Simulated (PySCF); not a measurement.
**C₄H₁₂AlN: a changed input and its effect**

System: C₄H₁₂AlN, SMILES [NH3+][AlH2-][CH]1CCC1.
Method of run A: GIAO KT3/pcSseg-1 NMR shielding, non-relativistic, gas phase (PySCF 2.14.0).

The geometry comes from this level: PBE0-D3(BJ)/def2-SVP. Text and figures count atoms from 1; the logs count them from 0 in places.

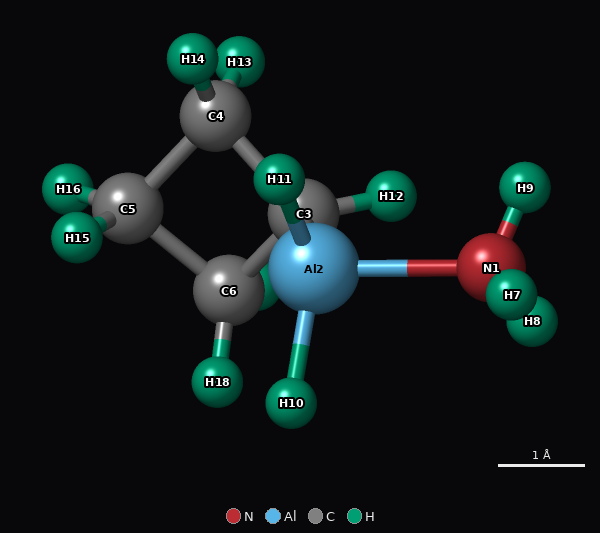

Fig. 1: The structure as given in the input (ball-and-stick view, seen at a tilt; atoms are numbered from 1 in the order of the input). Sticks mark near contacts.

**The input, run A**
```
{"job": {"kind": "nmr", "xc": "KT3", "basis": "pcSseg-1", "pop": false}, "charge": 0, "multiplicity": 1}
N      2.837908     0.088668    -0.489524
Al     1.166823     0.604397     0.636971
C     -0.288508    -0.286645    -0.401784
C     -1.519748     0.607543    -0.710192
C     -2.198928     0.013188     0.536261
C     -1.235498    -1.182938     0.440917
H      3.689280     0.473826    -0.078067
H      2.956274    -0.923852    -0.545312
H      2.772293     0.443544    -1.444567
H      1.608570    -0.074370     2.030515
H      1.293169     2.206805     0.521156
H      0.146596    -0.787767    -1.289731
H     -2.043101     0.293826    -1.630216
H     -1.386543     1.701755    -0.749360
H     -1.985508     0.622026     1.431094
H     -3.282743    -0.179830     0.503708
H     -1.679439    -1.998239    -0.156556
H     -0.859589    -1.615156     1.383488
```

The first line tells a small driver script what to run in PySCF; the rest is the geometry in Å.

Hardware: 1 CPU thread, shared host.

**Output (run A)**
```
coarse grid: 14472 points
cycle   1  E = -462.1122359270  dE =  2.050e-01  |g| = 6.157e-01  |ddm| = 3.613e+00
cycle   2  E = -461.9247806323  dE =  1.875e-01  |g| = 1.048e+00  |ddm| = 1.942e+00
cycle   3  E = -462.2223678149  dE = -2.976e-01  |g| = 9.907e-02  |ddm| = 1.337e+00
cycle   4  E = -462.2249362841  dE = -2.568e-03  |g| = 3.702e-02  |ddm| = 1.604e-01
cycle   5  E = -462.2252263196  dE = -2.900e-04  |g| = 1.196e-02  |ddm| = 4.048e-02
cycle   6  E = -462.2252606092  dE = -3.429e-05  |g| = 1.224e-03  |ddm| = 1.152e-02
cycle   7  E = -462.2252610614  dE = -4.522e-07  |g| = 4.274e-04  |ddm| = 2.800e-03
final grid: 132184 points
cycle   8  E = -462.2311215043  dE = -2.225e-04  |g| = 1.093e-02  |ddm| = 4.529e-02
cycle   9  E = -462.2311183296  dE =  3.175e-06  |g| = 8.997e-03  |ddm| = 1.429e-02
cycle  10  E = -462.2311303872  dE = -1.206e-05  |g| = 3.390e-03  |ddm| = 1.086e-02
cycle  11  E = -462.2311333192  dE = -2.932e-06  |g| = 3.070e-04  |ddm| = 3.577e-03
cycle  12  E = -462.2311333423  dE = -2.305e-08  |g| = 1.349e-04  |ddm| = 6.018e-04
cycle  13  E = -462.2311333464  dE = -4.165e-09  |g| = 4.047e-05  |ddm| = 1.540e-04
cycle  14  E = -462.2311333469  dE = -4.175e-10  |g| = 6.017e-06  |ddm| = 5.080e-05
converged SCF energy = -462.2311333469

GIAO shielding tensors (ppm)
atom      isotropic    diamagn.    paramagn.     s11        s22        s33       span
  0 N      229.334     315.850     -86.517    217.742    230.094    240.165     22.423
  1 Al     413.267     798.835    -385.568    387.294    404.704    447.801     60.507
  2 C      159.440     248.943     -89.503    141.193    161.341    175.787     34.594
  3 C      149.229     247.640     -98.411    131.031    150.641    166.014     34.983
  4 C      152.853     252.181     -99.328    134.690    158.963    164.907     30.217
  5 C      149.187     247.638     -98.451    130.934    150.704    165.924     34.990
  6 H       29.493      27.435       2.058     23.659     25.040     39.779     16.120
  7 H       29.774      30.074      -0.300     24.320     26.515     38.486     14.166
  8 H       29.773      30.022      -0.249     24.330     26.475     38.513     14.183
  9 H       27.152      30.666      -3.514     24.180     26.330     30.946      6.766
 10 H       27.149      30.636      -3.487     24.178     26.292     30.977      6.799
 11 H       30.825      34.217      -3.392     27.261     29.272     35.941      8.680
 12 H       28.870      30.757      -1.887     26.429     27.065     33.116      6.688
 13 H       29.233      30.877      -1.644     25.579     27.207     34.914      9.334
 14 H       29.430      31.324      -1.893     27.345     27.979     32.965      5.620
 15 H       29.485      29.245       0.240     25.720     26.396     36.339     10.619
 16 H       28.866      30.783      -1.917     26.435     27.061     33.101      6.666
 17 H       29.234      30.924      -1.690     25.581     27.231     34.888      9.307
```

Run B used a changed input.

**The two runs side by side**

| quantity | run A | run B |
| --- | --- | --- |
| outcome | converged | converged |
| total energy (hartree) | −462.231133 | −456.402344 |
| HOMO (eV) | −5.41 | −6.51 |
| LUMO (eV) | −1.07 | −0.05 |
| dipole moment (D) | 5.43 | 5.58 |
| shielding of N1 (ppm) | 229.3 | 233.4 |
| shielding of Al2 (ppm) | 413.3 | 400.6 |
| shielding of C3 (ppm) | 159.4 | 166.1 |
| shielding of C4 (ppm) | 149.2 | 154.6 |
| shielding of C5 (ppm) | 152.9 | 158.2 |
| shielding of C6 (ppm) | 149.2 | 154.5 |
| shielding of H10 (ppm) | 27.2 | 27.0 |
| SCF iterations | 14 | 13 |
| basis functions | 169 | 169 |
| wall time (shared host) | 43 s | 32 s |

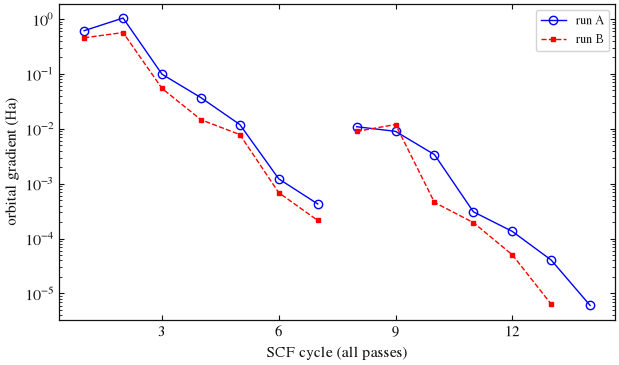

Fig. 2: Convergence of the two runs: orbital gradient against the SCF cycle. A break in a curve parts two SCF passes (coarse and final grid). Run A takes 14 cycles in all, and run B takes 13.

Which change of the input explains these differences?

The change (lines with − go, lines with + come):
```diff
-"xc": "KT3"
+"xc": "PBE0"
-"pop": false
```

The total energies belong to different methods, so their difference says nothing on which is more stable or more accurate. The HOMO goes from −5.41 to −6.51 eV. The LUMO goes from −1.07 to −0.05 eV. The dipole moment goes from 5.43 to 5.58 D. Of all shieldings, the largest change is that of Al2, by −12.7 ppm. The functional changes from KT3 to PBE0. Exact exchange removes part of the self-interaction error of semilocal functionals, which pushes filled and empty levels apart. The SCF takes 13 iterations against 14.

**Output (run B)**
```
coarse grid: 14472 points
cycle   1  E = -456.3078729001  dE =  3.107e-01  |g| = 4.571e-01  |ddm| = 3.548e+00
cycle   2  E = -456.2854078374  dE =  2.247e-02  |g| = 5.692e-01  |ddm| = 1.039e+00
cycle   3  E = -456.3682825906  dE = -8.287e-02  |g| = 5.450e-02  |ddm| = 6.067e-01
cycle   4  E = -456.3689859851  dE = -7.034e-04  |g| = 1.467e-02  |ddm| = 6.607e-02
cycle   5  E = -456.3690221537  dE = -3.617e-05  |g| = 7.856e-03  |ddm| = 1.820e-02
cycle   6  E = -456.3690353722  dE = -1.322e-05  |g| = 6.844e-04  |ddm| = 5.225e-03
cycle   7  E = -456.3690354846  dE = -1.124e-07  |g| = 2.142e-04  |ddm| = 1.221e-03
final grid: 132184 points
cycle   8  E = -456.4023246036  dE = -2.813e-05  |g| = 8.983e-03  |ddm| = 2.418e-02
cycle   9  E = -456.4023101108  dE =  1.449e-05  |g| = 1.199e-02  |ddm| = 1.785e-02
cycle  10  E = -456.4023443381  dE = -3.423e-05  |g| = 4.558e-04  |ddm| = 1.007e-02
cycle  11  E = -456.4023443712  dE = -3.308e-08  |g| = 1.953e-04  |ddm| = 5.448e-04
cycle  12  E = -456.4023443798  dE = -8.593e-09  |g| = 5.053e-05  |ddm| = 1.925e-04
cycle  13  E = -456.4023443804  dE = -5.726e-10  |g| = 6.347e-06  |ddm| = 5.018e-05
converged SCF energy = -456.4023443804

GIAO shielding tensors (ppm)
atom      isotropic    diamagn.    paramagn.     s11        s22        s33       span
  0 N      233.423     316.422     -82.999    221.008    234.328    244.932     23.924
  1 Al     400.615     796.016    -395.401    367.903    394.036    439.905     72.002
  2 C      166.107     248.507     -82.400    148.577    167.569    182.175     33.599
  3 C      154.614     246.931     -92.317    137.607    156.907    169.327     31.719
  4 C      158.155     252.172     -94.017    141.843    164.112    168.511     26.667
  5 C      154.550     246.923     -92.373    137.442    156.982    169.225     31.783
  6 H       29.452      27.143       2.309     23.379     24.697     40.279     16.899
  7 H       29.648      29.769      -0.121     23.846     26.237     38.860     15.015
  8 H       29.646      29.716      -0.070     23.855     26.197     38.887     15.032
  9 H       26.980      30.144      -3.164     23.924     26.089     30.926      7.002
 10 H       26.977      30.121      -3.143     23.922     26.051     30.959      7.038
 11 H       30.962      33.711      -2.749     27.006     29.353     36.527      9.522
 12 H       28.976      30.676      -1.700     26.312     26.877     33.739      7.427
 13 H       29.327      30.451      -1.125     25.376     27.183     35.422     10.046
 14 H       29.450      30.834      -1.383     27.014     27.886     33.450      6.436
 15 H       29.549      29.454       0.095     25.563     26.239     36.846     11.282
 16 H       28.973      30.698      -1.725     26.319     26.875     33.724      7.405
 17 H       29.327      30.491      -1.164     25.379     27.207     35.395     10.016
```
